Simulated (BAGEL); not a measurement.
# AlPH6 (SMILES [H][Al]([H])([H])<-[PH3]) at B3LYP/aug-cc-pVDZ (density fitting with qzvpp-jkfit)

Aim: the energy change on altering one bond length of AlPH6 at B3LYP/aug-cc-pVDZ (density fitting with qzvpp-jkfit), from 2 runs. 

The calculation is run with BAGEL 1.2.2.

1 further run of the same task is left out (it didn't finish).

## Step 1: The molecule

The species is AlPH6 (8 atoms), meant as a singlet with charge 0. SMILES: `[H][Al]([H])([H])<-[PH3]`. The shape comes from GFN2-xTB, which is rough for such elements, and wasn't checked as a minimum.

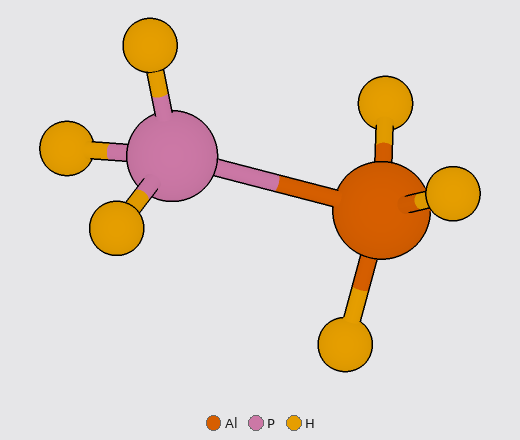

Viewed from a chosen angle; aluminium orange, phosphorus pink, hydrogen amber.

## Step 2: A single-point energy at B3LYP/aug-cc-pVDZ (density fitting with qzvpp-jkfit)

File calc.json:

```json
{ "bagel": [

{
  "title": "molecule",
  "basis": "aug-cc-pvdz.json",
  "df_basis": "qzvpp-jkfit",
  "angstrom": "true",
  "geometry": [
    { "atom": "Al", "xyz": [   -0.004720,    0.010610,   -1.471770 ] },
    { "atom": "P", "xyz": [   -0.004240,   -0.001220,    1.038800 ] },
    { "atom": "H", "xyz": [    0.670990,    0.952590,    1.777140 ] },
    { "atom": "H", "xyz": [    0.509580,   -1.071000,    1.747700 ] },
    { "atom": "H", "xyz": [   -1.162200,    0.080150,    1.789520 ] },
    { "atom": "H", "xyz": [    1.557000,   -0.010290,   -1.624410 ] },
    { "atom": "H", "xyz": [   -0.766580,    1.371240,   -1.623740 ] },
    { "atom": "H", "xyz": [   -0.799830,   -1.332080,   -1.633240 ] }
  ]
},
{ "title": "ks", "xc_func": "b3lyp", "charge": 0 },
{ "title": "print", "file": "orbitals.molden", "orbitals": "true" }

]}
```

The basis set aug-cc-pVDZ is read from a file made from the Basis Set Exchange's data (not shown).

Run with:

```bash
$ BAGEL_NUM_THREADS=1 BAGEL calc.json > calc.out
```

The program printed:

```text
* using 1 threads per process

  ===============================================================
  ===============================================================

  *** Geometry ***

  { "atom" : "Al", "xyz" : [     -0.008920,      0.020050,     -2.781242 ] },
  { "atom" : "P", "xyz" : [     -0.008012,     -0.002305,      1.963047 ] },
  { "atom" : "H", "xyz" : [      1.267987,      1.800134,      3.358308 ] },
  { "atom" : "H", "xyz" : [      0.962967,     -2.023897,      3.302674 ] },
  { "atom" : "H", "xyz" : [     -2.196240,      0.151462,      3.381703 ] },
  { "atom" : "H", "xyz" : [      2.942304,     -0.019445,     -3.069690 ] },
  { "atom" : "H", "xyz" : [     -1.448626,      2.591268,     -3.068424 ] },
  { "atom" : "H", "xyz" : [     -1.511460,     -2.517266,     -3.086376 ] },

  Number of auxiliary basis functions:      364

  Since a DF basis is specified, we compute 2- and 3-index integrals:
    o Being stored without compression. Storage requirement is 0.034 GB

  Number of basis functions:      108
  Number of electrons      :       34

    * METHOD: MOLECULE                             0.13

  *** Kohn-Sham DFT ***

    * Removing 12130 points whose weight is below 1.00e-10
    * Grid points: 107118

  === Nuclear Repulsion ===
    87.7767792756

       - DIIS with orbital gradients will be used.

  === KS iteration (b3lyp / aug-cc-pvdz.json) ===
      0       -568.94401799          0.05935429           0.29
      1       -570.26400819          0.07026274           0.29
      2       -573.15633372          0.07064340           0.29
      3       -586.61664514          0.03926908           0.29
      4       -587.15136339          0.02238175           0.29
      5       -586.64938527          0.04006813           0.29
      6       -587.03095716          0.02676083           0.29
      7       -587.38605904          0.00396325           0.29
      8       -587.39607393          0.00065236           0.29
      9       -587.39652646          0.00024224           0.29
     10       -587.39657195          0.00001454           0.29
     11       -587.39657213          0.00000368           0.29
     12       -587.39657214          0.00000103           0.29
     13       -587.39657214          0.00000061           0.29
     14       -587.39657214          0.00000004           0.29
     15       -587.39657214          0.00000001           0.29
    * SCF iteration converged.

    * Permanent dipole moment:
           (   -0.000031,     0.005640,    -1.472223) a.u.

    * METHOD: KS                                   5.08

    * METHOD: PRINT                                0.02

  ===============================================================
```

Run time: 5.4 s. Hardware: 1 thread of Arm Neoverse V2, shared host; peak memory 0.51 GiB.

## Step 3: The distorted shape, same level

File job.json:

```json
{ "bagel": [

{
  "title": "molecule",
  "basis": "aug-cc-pvdz.json",
  "df_basis": "qzvpp-jkfit",
  "angstrom": true,
  "geometry": [
    { "atom": "Al", "xyz": [   -0.544907,   -0.752443,   -2.062446 ] },
    { "atom": "P", "xyz": [   -0.544427,   -0.764273,    0.448124 ] },
    { "atom": "H", "xyz": [    0.670990,    0.952590,    1.777140 ] },
    { "atom": "H", "xyz": [   -0.030607,   -1.834053,    1.157024 ] },
    { "atom": "H", "xyz": [   -1.702387,   -0.682903,    1.198844 ] },
    { "atom": "H", "xyz": [    1.016813,   -0.773343,   -2.215086 ] },
    { "atom": "H", "xyz": [   -1.306767,    0.608187,   -2.214416 ] },
    { "atom": "H", "xyz": [   -1.340017,   -2.095133,   -2.223916 ] }
  ]
},
{ "title": "ks", "xc_func": "b3lyp" },
{ "title": "print", "file": "orbitals.molden", "orbitals": true }

]}
```

The basis set aug-cc-pVDZ is read from a file made from the Basis Set Exchange's data (not shown).

Run with:

```bash
$ BAGEL_NUM_THREADS=1 BAGEL job.json > job.out
```

The program printed:

```text
* using 1 threads per process

  ===============================================================
  ===============================================================

  *** Geometry ***

  { "atom" : "Al", "xyz" : [     -1.029725,     -1.421911,     -3.897458 ] },
  { "atom" : "P", "xyz" : [     -1.028818,     -1.444267,      0.846832 ] },
  { "atom" : "H", "xyz" : [      1.267987,      1.800134,      3.358308 ] },
  { "atom" : "H", "xyz" : [     -0.057839,     -3.465858,      2.186458 ] },
  { "atom" : "H", "xyz" : [     -3.217045,     -1.290500,      2.265487 ] },
  { "atom" : "H", "xyz" : [      1.921498,     -1.461406,     -4.185906 ] },
  { "atom" : "H", "xyz" : [     -2.469432,      1.149307,     -4.184640 ] },
  { "atom" : "H", "xyz" : [     -2.532265,     -3.959228,     -4.202592 ] },

  Number of auxiliary basis functions:      364

  Since a DF basis is specified, we compute 2- and 3-index integrals:
    o Being stored without compression. Storage requirement is 0.034 GB

  Number of basis functions:      108
  Number of electrons      :       34

    * METHOD: MOLECULE                             0.13

  *** Kohn-Sham DFT ***

    * Removing 11308 points whose weight is below 1.00e-10
    * Grid points: 107940

  === Nuclear Repulsion ===
    84.5705033591

       - DIIS with orbital gradients will be used.

  === KS iteration (b3lyp / aug-cc-pvdz.json) ===
      0       -571.99611735          0.06051140           0.29
      1       -575.32031047          0.06415692           0.29
      2       -572.35082410          0.06550040           0.29
      3       -586.53185273          0.03394381           0.29
      4       -587.24752753          0.00771140           0.29
      5       -587.22808169          0.00885164           0.29
      6       -587.27322225          0.00400217           0.29
      7       -587.28292020          0.00115824           0.29
      8       -587.28344594          0.00044106           0.30
      9       -587.28353774          0.00030243           0.29
     10       -587.28361339          0.00001941           0.29
     11       -587.28361348          0.00001741           0.29
     12       -587.28361370          0.00000276           0.30
     13       -587.28361370          0.00000058           0.29
     14       -587.28361370          0.00000012           0.29
     15       -587.28361370          0.00000003           0.29
     16       -587.28361370          0.00000003           0.29
     17       -587.28361370          0.00000000           0.29
    * SCF iteration converged.

    * Permanent dipole moment:
           (    0.186139,     0.279717,    -1.112156) a.u.

    * METHOD: KS                                   5.73

    * METHOD: PRINT                                0.02

  ===============================================================
```

Wall time 6 s (1 thread of Arm Neoverse V2, shared host); peak memory 0.52 GiB.

## Step 4: Outcome

At B3LYP/aug-cc-pVDZ (density fitting with qzvpp-jkfit):

```
                                                         quantity          value
                                        first shape: total energy  -587.39657 Eh
                                       first shape: dipole moment         3.74 D
                                         first shape: HOMO energy       -7.73 eV
                                         first shape: LUMO energy       -0.85 eV
                                       first shape: HOMO–LUMO gap        6.89 eV
                                    distorted shape: total energy  -587.28361 Eh
                                   distorted shape: dipole moment         2.95 D
                                     distorted shape: HOMO energy       -7.87 eV
                                     distorted shape: LUMO energy       -4.44 eV
                                   distorted shape: HOMO–LUMO gap        3.43 eV
energy change with the P2–H3 bond stretched from 1.382 to 2.488 Å       3.074 eV
```

One bond (distorted shape) is far stretched, which a spin-restricted single reference describes badly; a broken-symmetry solution may lie lower. With the P2–H3 bond stretched from 1.382 to 2.488 Å the energy rises by 3.07 eV (71 kcal/mol). The first shape isn't relaxed at this level, so the change isn't measured from a minimum. A restricted reference can't describe the breaking bond well at this length.
